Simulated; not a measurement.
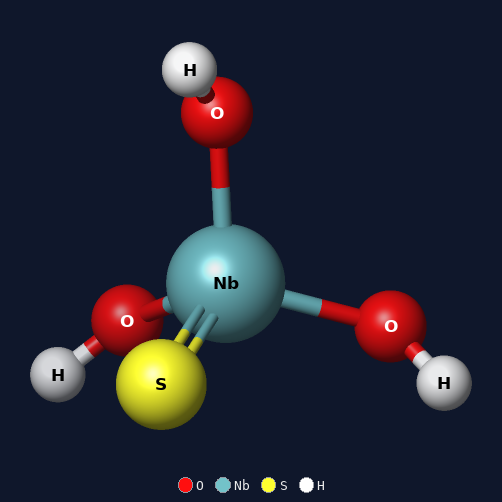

A ball-and-stick model of a molecule. Double and triple bonds are drawn as two and three sticks.

Charge 0, singlet. The geometry was computed by an optimisation with PBE0-D4/def2-TZVP.

**Give the formula.**

H3NbO3S, 8 atoms: 3 hydrogen, 1 niobium, 3 oxygen and 1 sulfur.

**How many atoms are distinct by symmetry?**

4: 3 O, 1 Nb, 1 S, 3 H.

**Give the symmetry (Schoenflies symbol).**

C3v.

**What is its SMILES?**

[OH][Nb]([OH])([OH])=[S]

The parts below concern this one geometry. Atoms keep their numbers from picture to picture.

**Shape**

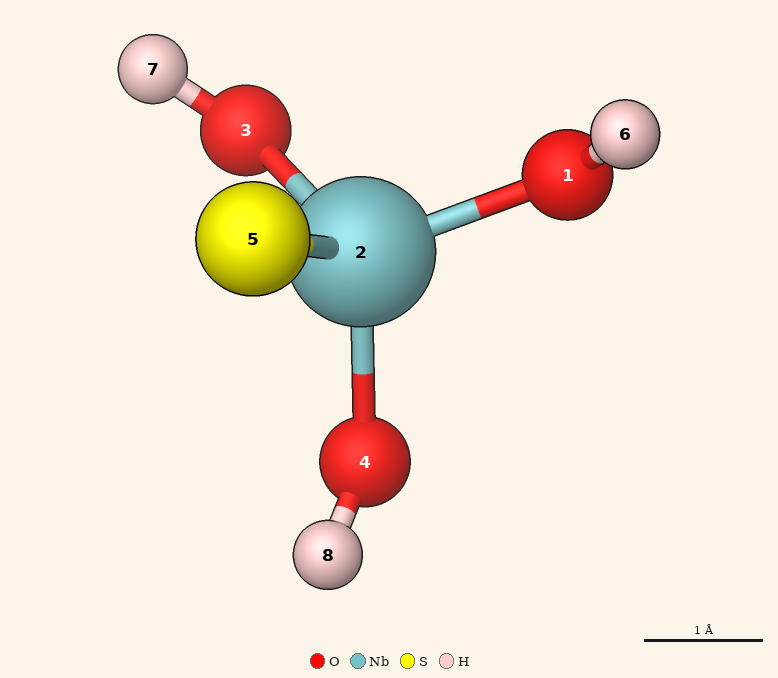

Numbered structure.

Estimate the angles O1–Nb2–O3, O1–Nb2–S5, Nb2–O1–H6.

```csv
angle,degrees
O1–Nb2–O3,109.0
O1–Nb2–S5,109.9
Nb2–O1–H6,130.0
```

**Electronic properties**

Level of theory: RKS r2SCAN-D4/def2-TZVPP, core potentials on Nb.

Computed properties:

- dipole moment: 0.22 D
- HOMO energy (Kohn–Sham orbital): −6.86 eV
- LUMO energy (Kohn–Sham orbital): −2.29 eV
- HOMO–LUMO gap: 4.57 eV
- dispersion correction: −4.7 kJ/mol

**Charges**

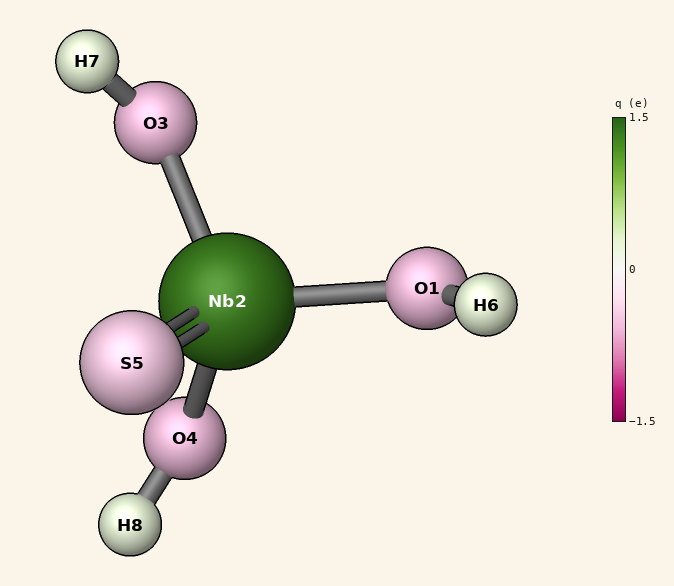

Atoms are coloured by their Mulliken charges. Level of theory: RKS r2SCAN-D4/def2-TZVPP, core potentials on Nb.

**Which atom carries the highest charge (most positive or least negative)?**

Nb2 (1.35 e).

**And the lowest?**

O1, O3, O4 (−0.53 e).

List the Mulliken charges.

```
atom  value (e)
  O1      −0.53
 Nb2       1.35
  O3      −0.53
  O4      −0.53
  S5      −0.44
  H6       0.23
  H7       0.23
  H8       0.23
```

**Vibrations**

Harmonic vibrations computed with RKS PBE0-D4/def2-TZVP, core potentials on Nb at a stationary point of the same level.

**List the wavenumbers.**

18 modes: 171, 171, 206, 206, 213, 299, 309, 310, 503, 503, 522, 585, 720, 740, 740, 3919, 3919, 3925 cm⁻¹.

Mulliken values depend strongly on the basis set and can even reverse the polarity of a bond.

Wall times with 8 atoms in the input: r2SCAN-D4/def2-TZVPP single point, 2.6 s; PBE0-D4/def2-TZVP relaxation, 11 s; PBE0-D4/def2-TZVP vibrational analysis, 63 s. They ran on 4 threads of Intel Xeon 6975P-C. Launch command: `dft run in.yaml --threads 4 --pin off --events-out ev --progress --plain --max-ram 10444MiB`. Each time covers all that its run computed. The hosts were shared, and the program was a development build.
